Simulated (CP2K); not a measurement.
# Core excitations of vinylacetonitrile at the C K edge

The C K edge of one free molecule of vinylacetonitrile (C₄H₅N), computed by linear-response time-dependent DFT in CP2K (PBE with 45 % exact exchange, aug-cc-pVDZ basis) at a relaxed geometry; the core level is corrected by the GW2X method. Each line is drawn as a Gaussian of 0.6 eV full width. Dashed lines mark the ionisation thresholds.

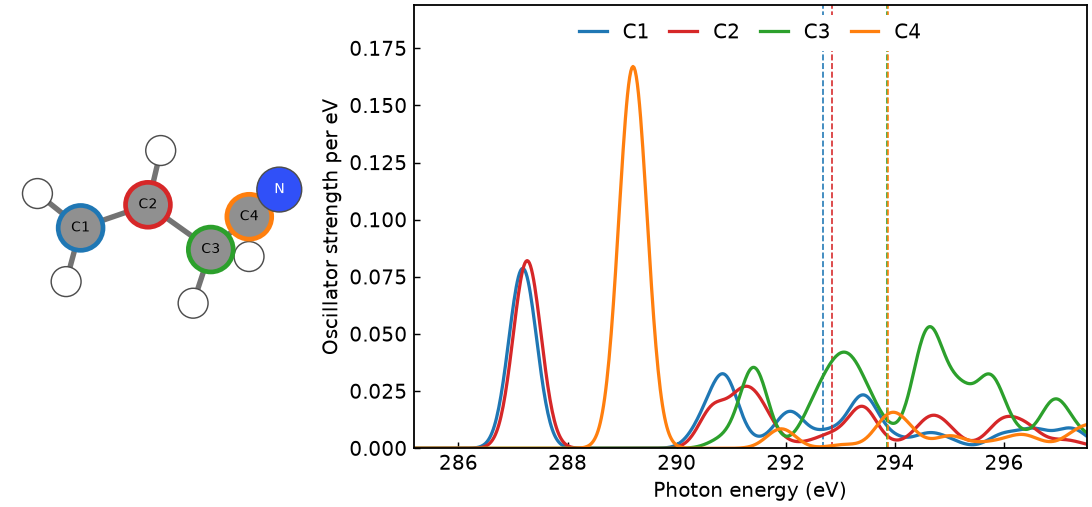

The first maxima lie at 287.2 eV for C1 (bonded to C and two H), 287.3 eV for C2 (bonded to two C and H), 289.2 eV for C4 (bonded to C and N) and 291.4 eV for C3 (bonded to two C and two H). The levels of C3 and C4 are the deepest, with ionisation energies near 293.9 eV, against 292.7 eV for C1. C 1s lines computed in this way lie anywhere from about right to 2.5 eV too high, depending on the molecule; vibrations are left out. Past the threshold the finite basis replaces the continuum by separate lines, which shouldn't be read one by one.

The run (CP2K, core-level spectrum, PBEh(45%), all-electron, C4H5N, 10 atoms, basis aug-cc-pVDZ) took 26 s on 2 threads of Arm Neoverse V1, shared host.
